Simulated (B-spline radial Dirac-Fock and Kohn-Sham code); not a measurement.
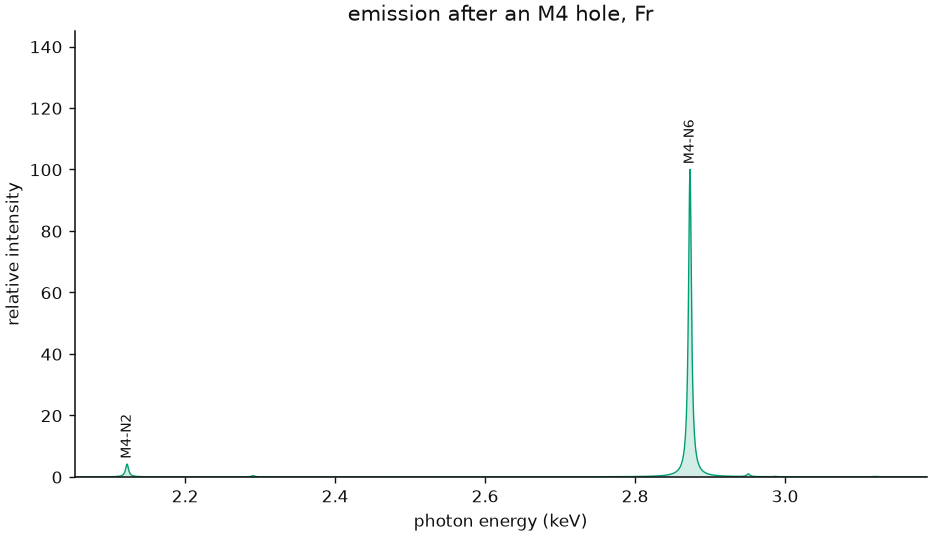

X-ray emission lines that fill an M4 (3d3/2) hole, broadened by a Lorentzian of 4.8 eV full width. System: atomic Fr. The calculation used independent-particle rates on relativistic LDA orbitals of the hole state (multipoles to L = 3), energies from Dirac–Fock ΔSCF (a radial B-spline solver).

Q: What are the natural width, lifetime and fluorescence yield of the M4 hole?

A: Width 3.19 eV, lifetime 0.206 fs, fluorescence yield 0.0385. The recommended width for the element is 2.98 eV (Campbell and Papp).
